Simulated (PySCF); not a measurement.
Run report: C₃H₁₂Si₂, excited-state calculation

The run: excited-state calculation of C₃H₁₂Si₂, SMILES CC(C)[SiH2][SiH3]. Method and program: TDDFT OLYP/def2-SVP, vertical, gas phase, core orbitals frozen in the response (PySCF 2.14.0).

The geometry comes from this level: GFN2-xTB. It belongs to a series of runs on one base structure; here: OLYP/def2-SVP; 12 states; damp 0.2.

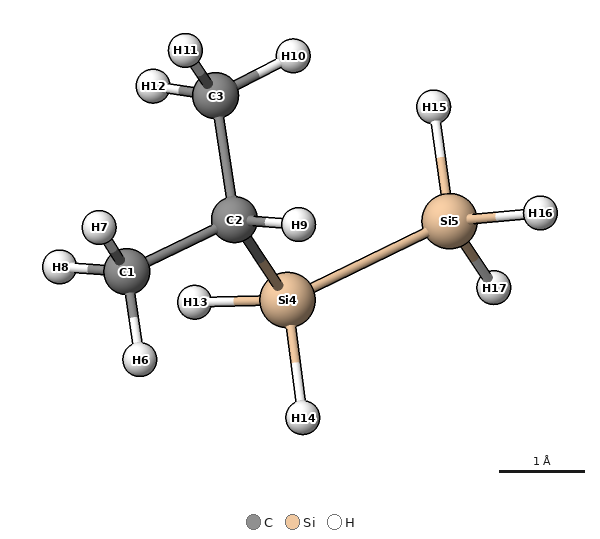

*The structure as given in the input (ball-and-stick view, seen at a tilt; atoms are numbered from 1 in the order of the input).*

Bond lengths as drawn: C–C 1.53 Å, C–H 1.09 to 1.10 Å, C–Si 1.92 Å, H–Si 1.46 to 1.47 Å and Si–Si 2.31 Å.

## Input
```
{"job": {"kind": "uv", "xc": "OLYP", "basis": "def2-SVP", "nstates": 12, "ntriplets": 2, "tda": false, "scf": {"damp": 0.2}}, "charge": 0, "multiplicity": 1}
C     -1.986159    -0.954306    -0.391991
C     -0.760445    -0.275607     0.211332
C     -0.994284     1.228180     0.323790
Si     0.820662    -0.658574    -0.800767
Si     2.680496     0.379128     0.091809
H     -1.840653    -2.030566    -0.455520
H     -2.873005    -0.764597     0.212858
H     -2.174421    -0.577178    -1.395291
H     -0.629631    -0.669698     1.226353
H     -0.156310     1.717785     0.817187
H     -1.895537     1.438300     0.899835
H     -1.116782     1.671548    -0.663199
H      0.551722    -0.250436    -2.189794
H      0.946585    -2.124830    -0.843074
H      2.614174     1.843667     0.046339
H      2.909105     0.033141     1.498777
H      3.897482     0.006073    -0.632158
```

The first line tells a small driver script what to run in PySCF; the rest is the geometry in Å.

Hardware: 1 CPU thread, shared host.

Command:
```bash
OMP_NUM_THREADS=1 python <driver script> task.json out
```

## Output
```
damping 0.20 in the first 6 cycles
final grid: 121944 points
cycle   1  E = -700.0955782863  dE = -9.062e-02  |g| = 4.799e-01  |ddm| = 3.796e+00
cycle   2  E = -700.0885901924  dE =  6.988e-03  |g| = 5.281e-01  |ddm| = 1.221e+00
cycle   3  E = -700.0627846627  dE =  2.581e-02  |g| = 6.137e-01  |ddm| = 1.270e+00
cycle   4  E = -700.0042043594  dE =  5.858e-02  |g| = 7.482e-01  |ddm| = 1.583e+00
cycle   5  E = -699.9366208098  dE =  6.758e-02  |g| = 9.125e-01  |ddm| = 1.870e+00
cycle   6  E = -699.2487993232  dE =  6.878e-01  |g| = 1.709e+00  |ddm| = 3.441e+00
cycle   7  E = -690.8434576907  dE =  8.405e+00  |g| = 5.227e+00  |ddm| = 1.062e+01
cycle   8  E = -700.0716837800  dE = -9.228e+00  |g| = 5.722e-01  |ddm| = 1.012e+01
cycle   9  E = -700.1463935704  dE = -7.471e-02  |g| = 2.282e-01  |ddm| = 9.971e-01
cycle  10  E = -700.1669376115  dE = -2.054e-02  |g| = 6.134e-02  |ddm| = 4.171e-01
cycle  11  E = -700.1679016808  dE = -9.641e-04  |g| = 2.406e-02  |ddm| = 9.491e-02
cycle  12  E = -700.1680664074  dE = -1.647e-04  |g| = 6.057e-03  |ddm| = 3.308e-02
cycle  13  E = -700.1680777112  dE = -1.130e-05  |g| = 1.118e-03  |ddm| = 9.173e-03
cycle  14  E = -700.1680781237  dE = -4.126e-07  |g| = 2.473e-04  |ddm| = 1.874e-03
cycle  15  E = -700.1680781424  dE = -1.867e-08  |g| = 8.825e-05  |ddm| = 4.055e-04
cycle  16  E = -700.1680781446  dE = -2.225e-09  |g| = 2.205e-05  |ddm| = 1.169e-04
cycle  17  E = -700.1680781448  dE = -1.553e-10  |g| = 4.611e-06  |ddm| = 3.748e-05
converged SCF energy = -700.1680781448

Static polarisability (au): isotropic 86.475, principal 72.900 82.463 104.062

Singlet excitations
state   eV       nm        f      main configurations
  1   6.6083    187.6   0.00112   H->L+1 0.97
  2   6.6855    185.5   0.05305   H->L 0.92
  3   7.2038    172.1   0.01057   H-1->L 0.86
  4   7.4840    165.7   0.00777   H-1->L+1 0.58, H-2->L 0.35
  5   7.6761    161.5   0.14618   H->L+2 0.78
  6   7.7030    161.0   0.03612   H-2->L 0.55, H-1->L+1 0.21
  7   7.8904    157.1   0.00293   H-3->L 0.68
  8   7.8968    157.0   0.00952   H-2->L+1 0.46, H-4->L 0.22, H-4->L+1 0.09
  9   7.9517    155.9   0.00959   H-4->L 0.60, H-3->L 0.12
 10   8.0199    154.6   0.01453   H->L+3 0.55, H-4->L+1 0.31
 11   8.0751    153.5   0.00799   H-3->L+1 0.41, H-4->L+1 0.31
 12   8.2009    151.2   0.02975   H->L+4 0.81

Triplet excitations (Tamm-Dancoff, eV): 6.0300 6.2732
```

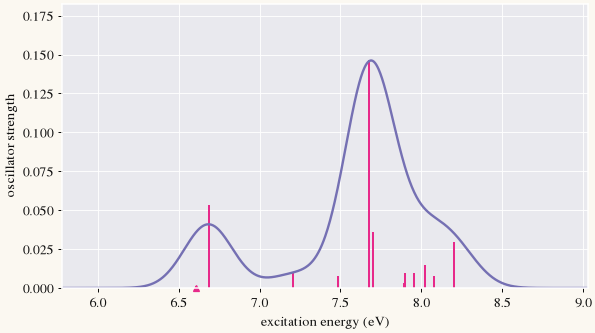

*Computed excitations as sticks (degenerate states added up, dark ones marked on the axis), with a Gaussian envelope of 0.35 eV full width at half maximum, scaled to the tallest.*

Of the 12 states the lowest lies at 6.61 eV (f = 0.001); the strongest line is at 7.68 eV, or 162 nm (f = 0.146).

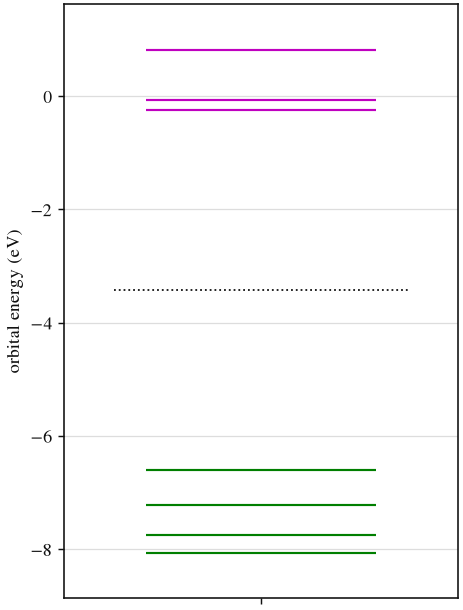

*Orbital energies near the frontier; the dotted line parts filled from empty levels, and levels within 0.02 eV of each other stand side by side.*

Highest filled −6.60 eV, lowest empty −0.24 eV, 6.36 eV apart.

## Results in brief

- outcome: converged
- total energy: −700.168078 hartree
- HOMO: −6.60 eV
- LUMO: −0.24 eV
- dipole moment: 0.84 D
- mean polarisability: 86.47 a.u.
- lowest singlet excitation: 6.61 eV
- wall time: 27 s
- peak memory: 0.48 GiB

## Notes

Settings chosen away from the usual ones: OLYP/def2-SVP; 12 states; damp 0.2.

Hardware used: one thread of Arm Neoverse V1. The machine was shared with other jobs.
